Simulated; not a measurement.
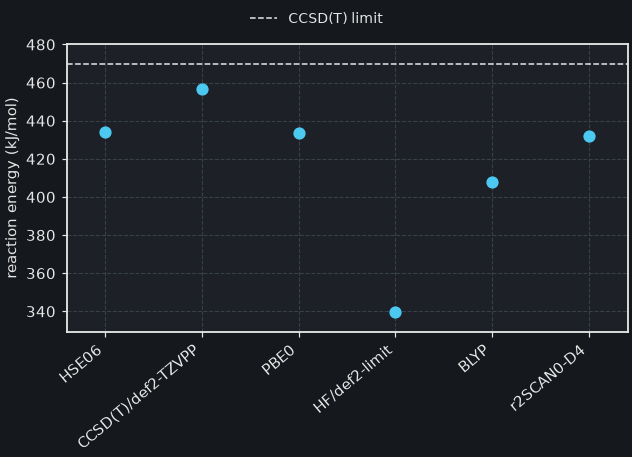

Electronic reaction energy of C₂H₈FNSi (CN[SiH](C)F) → CH₄N (C[NH]) [doublet] + CH₄FSi (C[SiH]F) [doublet] (SMILES in brackets) at several levels (functionals in def2-TZVPP unless a basis is named), isolated molecules at PBE0-D4 triple-zeta geometries, minima by their frequencies, no zero-point or thermal terms. The line is frozen-core CCSD(T) at the basis limit (MP2 extrapolated from triple and quadruple zeta, plus CCSD(T) less MP2 in a smaller set). No dispersion term is added to HSE06, PBE0 and BLYP. The distance of CCSD(T)/def2-TZVPP to the limit includes basis error. The limit lies 13.2 kJ/mol from CCSD(T)/def2-TZVPP, so the line itself is uncertain by a part of that.

What range do the values span, the line included?

From 339.6 kJ/mol (HF/def2-limit) to 469.9 kJ/mol (CCSD(T) limit).

Which level comes closest to the line (CCSD(T) limit), and which misses most?

Closest CCSD(T)/def2-TZVPP (456.6 kJ/mol), against 469.9 kJ/mol; farthest HF/def2-limit (339.6 kJ/mol).

Caveats: one conformer of each flexible molecule.
